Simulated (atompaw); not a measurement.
**Run report: Co, pseudopotential generation**

Cobalt (Co, Z = 27), core [Ar], reference valence 3d7 4s1.5 4p0 (an ion of charge +0.5), valence charge 9. Computed at this level: PAW (atompaw) potential, PBE, scalar-relativistic, made with atompaw 4.2.0.5.

### Input file
```
Co 27
GGA-PBE scalarrelativistic loggrid 1500 logderivrange -3 5 201
4 4 3 0 0 0
4 0 1.5
4 1 0
3 2 7
0 0 0
c
c
c
v
c
c
v
v
2
2.75 2.65 1.95 2.10
y
0.05
n
y
2.05
n
y
2.6
n
custom polynom2 7 10 vanderbiltortho sinc
3 0 vpsmatchnc
2.50
2.75
2.75
2.75
1.25
1.25
```

The lines that ask for output files, and the closing END, are left off the end of the input.

Hardware: 1 CPU thread, shared host.

Run as:
```bash
atompaw < Co.input > Co.log
```

### Log
```
 Completed calculations for Co (AE)

 Exchange-correlation type: GGA, Perdew-Burke-Ernzerhof

 Radial integration grid is logarithmic
 r0 =   3.0804019E-04 h =   8.3170852E-03   n =      1500 rmax =   8.0000000E+01

 Scalar relativistic calculation

 AEatom converged in  30 iterations
   nz     =  27.00
   delta  =       2.921643066048E-17

 All Electron Orbital energies:
  n  l      occupancy      energy
  1  0      2.0000000E+00 -5.5839357E+02
  2  0      2.0000000E+00 -6.6380298E+01
  3  0      2.0000000E+00 -7.8360739E+00
  4  0      1.5000000E+00 -6.6069960E-01
  2  1      6.0000000E+00 -5.6894925E+01
  3  1      6.0000000E+00 -5.1342026E+00
  4  1      0.0000000E+00 -3.0906651E-01
  3  2      7.0000000E+00 -9.1073851E-01

 Total energy
   Total                    :    -2786.02717872801213

 ---
 Completed calculations for Co (SC)

 Exchange-correlation type: GGA, Perdew-Burke-Ernzerhof

 Radial integration grid is logarithmic
 r0 =   3.0804019E-04 h =   8.3170852E-03   n =      1500 rmax =   8.0000000E+01

 Scalar relativistic calculation

 SCatom converged in   1 iterations
   nz     =  27.00
   delta  =       7.281131814882E-17

 Valence Electron Orbital energies:
  n  l      occupancy      energy
   4  0      1.5000000E+00 -6.6069960E-01
   4  1      0.0000000E+00 -3.0906651E-01
   3  2      7.0000000E+00 -9.1073851E-01

 Total energy
   Total                    :    -2786.02717872837229
   Valence                  :     -161.19151128510777

 PAW parameters:
       lmax =            2
         rc =    2.7552251643600894
        irc =         1095
   rc_shape =    2.6650612637528721
    rc_vloc =    1.9590374225138809
    rc_core =    2.1113305666029571
   Vloc: VPS match (norm-conservation) with l= 3;e=   0.0000E+00
   Projector type: improved polynomial pseudization + Vanderbilt ortho.
   Sinc^2 compensation charge shape zeroed at   2.6651E+00

 Number of basis functions     6
 No.   n  nodes  l      Energy         Cp coeff         Occ
  1    4    3    0   -0.6606996E+00  0.5211218E+02  0.1500000E+01
  2  999    4    0    0.5000000E-01  0.3614558E+01  0.0000000E+00
  3    4    2    1   -0.3090665E+00  0.5347011E+01  0.0000000E+00
  4  999    3    1    0.2050000E+01  0.1667755E+00  0.0000000E+00
  5    3    0    2   -0.9107385E+00  0.4638264E+00  0.7000000E+01
  6  999    1    2    0.2600000E+01 -0.2023911E+01  0.0000000E+00

 Eigenvalues of overlap operator (in the basis of projectors):
    1        2.98155864E-01
    2        4.42687727E-01
    3        4.45894625E+00
    4        1.74171602E+02
    5        1.79419913E+02
    6        3.49593166E+03

 Orbital leakage outside PAW augmentation regions
   orb  is_core?  %out_of_sphere
   1 0    T           0.00
   2 0    T           0.00
   3 0    T           0.00
   4 0    F          43.52
   2 1    T           0.00
   3 1    T           0.02
   4 1    F          71.22
   3 2    F           2.13

 Summary of PAW energies
   Total valence energy     :   -161.19150756861887
   Smooth energy            :      9.61838482528466
   One center               :   -170.80989239390354
   Smooth kinetic           :     21.64647009846586
   Vloc energy              :     -9.04535689309352
   Smooth exch-corr         :     -4.30269712037897
   One-center xc            :   -114.13365029246521
```

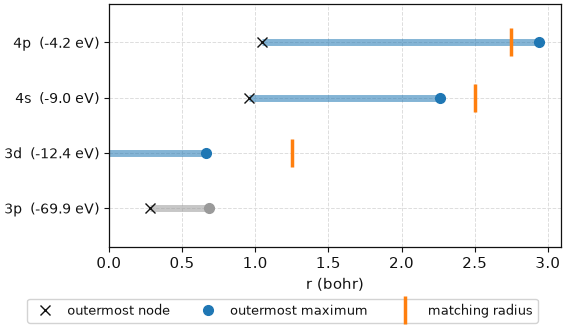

**Figure 1.** Outer shells of the all-electron reference atom: each bar runs from the outermost node (or the nucleus) to the outermost maximum of u(r); the tick is the radius chosen for the pseudo-wave. Shells without a tick have no pseudo-wave of their own. Levels, nodes and maxima are from ld1.x, scalar-relativistic.

- Radii against the shells: 3d: 1.25 bohr, outside the maximum; 4s: 2.50 bohr, outside the maximum; 4p: 2.75 bohr, between node and maximum.

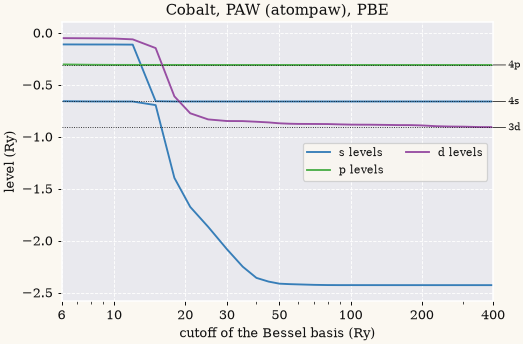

**Figure 2.** The pseudo-atom Hamiltonian at the reference potential is diagonalised in spherical Bessel functions (20 bohr box) up to the cutoff. Curves: the lowest levels of each channel that holds a bound state. Dotted lines: the all-electron valence levels.

- Ghost states: ghost state below the valence levels: s at -33.0 eV. A ghost is a state of the pseudo-atom that lies below a valence level of its channel, or is bound in a channel without one, and matches no all-electron valence level; bound levels above the valence ones can be real empty states. In Ry: s -2.43.
- All-electron valence levels: 4s: -0.66 Ry; 4p: -0.31 Ry; 3d: -0.91 Ry.
- Onset of the ghost: the lowest s curve lies clearly below the lowest valence level of its channel from about 18 Ry on and ends at -2.43 Ry.

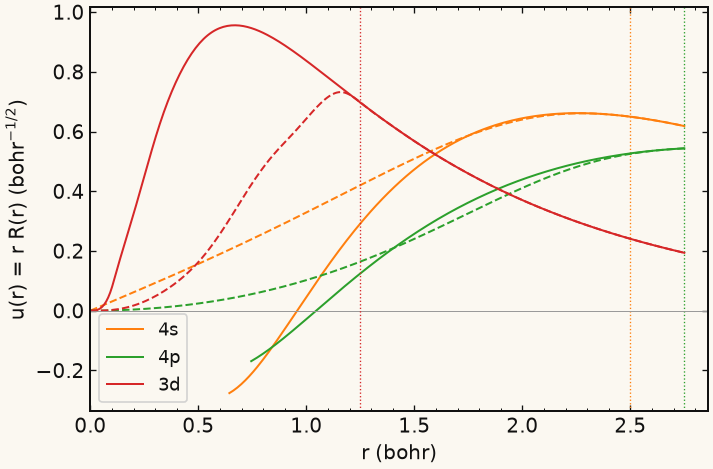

**Figure 3.** Pseudo-waves (dashed) against the all-electron radial functions (solid). Dotted lines mark the matching radii. The innermost oscillations of some all-electron curves aren't drawn. Pseudo-waves: 4s has no node; 4p has no node; 3d has no node.

### Summary

- outcome: generated, with a ghost state
- cutoffs needed: over 300 Ry and over 300 Ry (the cutoffs, on a coarse ladder, from which the occupation-weighted sum of valence levels, in a spherical-Bessel basis at the reference potential, stays within 10 and 1 mRy of its value at 400 Ry); ghost states and empty shells don't enter this sum
- ghost test: ghost state below the valence levels: s at -33.0 eV (spherical-Bessel basis up to 400 Ry, 20 bohr box)
- lowest eigenvalue of the overlap operator S in a Bessel basis (separate test): 0.66 (s channel)
- overlap eigenvalues printed by atompaw (projector basis): 0.298, 0.443, 4.46, 174, 179, 3.5e+03
- share of each valence orbital outside the PAW sphere: 4s 44 %, 4p 71 %, 3d 2 %
- range over which the phases arctan(r u′/u) at the test radius agree within 0.05 rad (a looser test near the poles than one of phase shifts): s: between about -2.2 and 3.5 Ry; p: up to about 3.0 Ry; d: over the whole range computed
- valence energy, all-electron and PAW: −161.1915 and −161.1915 Ry
- wall time: 2.7 s

### Notes

The potential has a bound ghost state, so it can't be used as it stands. The scattering phases part by more than π/2 and stay apart in p from about 3.4 Ry: a level there is either far displaced or one that only the pseudo-atom has.
